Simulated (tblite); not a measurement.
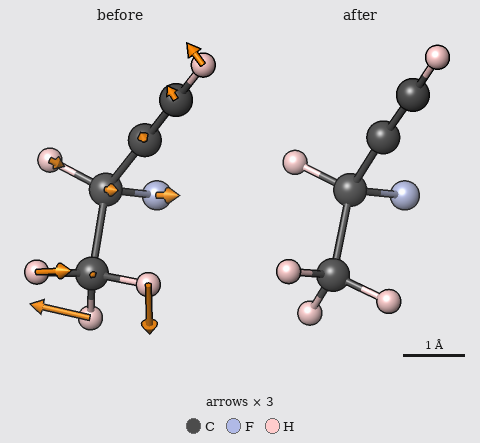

The structure of C$_{4}$H$_{5}$F before (left) and after (right) a relaxation, at one scale. The orange arrows give the displacements, 3 times their true length.

Style: ball-and-stick. Shown from a free direction.

Computed with GFN2-xTB geometry optimisation, gas phase in tblite. 

### Describe what moved and what it gained.

The atom that moves furthest after the best rigid fit is an H atom (0.37 Å). By element the largest moves are H 0.37 Å, F 0.15 Å, C 0.10 Å. Some distances before and after: C–H 1.118 → 1.087 Å, C–C 1.220 → 1.196 Å, C–F 1.372 → 1.389 Å, C–C 1.470 → 1.454 Å. Among the angles between lasting bonds that change: C–C–H 103.8° → 109.8°, H–C–H 115.1° → 109.5°, C–C–C 106.6° → 111.6°. Groups turn about C–C by about 20°. Over 56 geometry steps the energy falls by 4.21 kcal/mol. Cost: 0.28 s on 1 thread of Arm Neoverse N1 (shared host).
